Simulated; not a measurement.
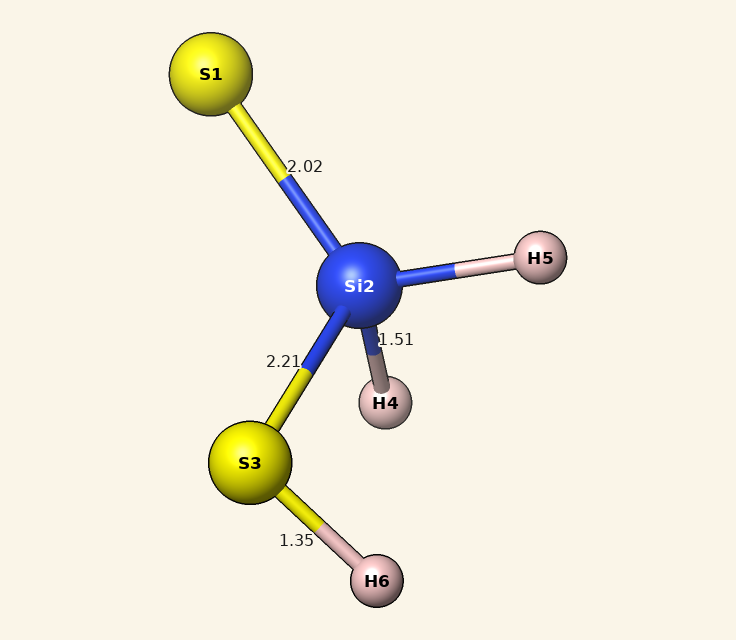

The numbers beside the sticks are distances in Å. Sticks don't show bond order. The species has charge −1 and is a spin singlet. The computed structure is the end point of a PBE0-D4/def2-TZVPD optimisation. No frequency run is at hand to confirm it as a minimum.

Q: Assign a bond order to each marked bond.

A: S1–Si2 single; Si2–S3 single; Si2–H4 single; S3–H6 single. This is one Lewis structure.

Q: Write the SMILES.

A: [S-][SiH2]S

Cost: the PBE0-D4/def2-TZVPD relaxation behind this (6 atoms in its input) took 96 s (wall time) on 2 threads of AMD EPYC 7571. The host was shared with other jobs. The program was a development build.
